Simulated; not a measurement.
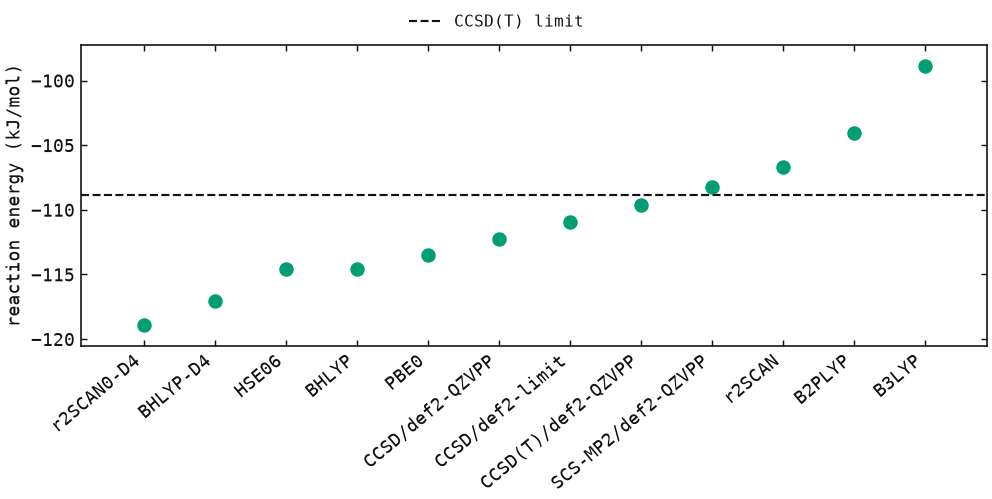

Electronic reaction energy of NaF ([F][Na]) + HI (I) → NaI ([Na][I]) + HF (F) (SMILES in brackets) at several levels (functionals in def2-TZVPP unless a basis is named), isolated molecules at PBE0-D4 triple-zeta geometries, minima by their frequencies, no zero-point or thermal terms. The line is frozen-core CCSD(T) at the basis limit (MP2 extrapolated from triple and quadruple zeta, plus CCSD(T) less MP2 in a smaller set). B2PLYP holds a correlation term that converges slowly with the basis, so part of the distance to the limit is basis error. No dispersion term is added to HSE06, BHLYP, PBE0, r2SCAN, B2PLYP and B3LYP. The distance of CCSD/def2-QZVPP, CCSD(T)/def2-QZVPP and SCS-MP2/def2-QZVPP to the limit includes basis error. Core potentials past Kr.

> What do zero-point energy and temperature add?

Zero-point change 9.1 kJ/mol; at 298.15 K and 1 bar the CCSD(T) limit plus thermal terms gives an enthalpy of reaction of −99.0 and a free energy of −98.6 kJ/mol (harmonic PBE0-D4 modes, ideal gas).

> Give the values.

```tsv
level	kJ/mol	less CCSD(T) limit
r2SCAN0-D4	−118.9	−10.1
BHLYP-D4	−117.1	−8.3
HSE06	−114.6	−5.8
BHLYP	−114.6	−5.7
PBE0	−113.5	−4.7
CCSD/def2-QZVPP	−112.3	−3.5
CCSD/def2-limit	−111.0	−2.1
CCSD(T)/def2-QZVPP	−109.6	−0.8
SCS-MP2/def2-QZVPP	−108.2	0.6
r2SCAN	−106.7	2.1
B2PLYP	−104.1	4.8
B3LYP	−98.9	10.0
CCSD(T) limit	−108.8	0.0
```

Note: outer-core shells are correlated without core-valence functions, which makes the correlated values less sure; spin-orbit coupling is left out, and with I it can shift these values.
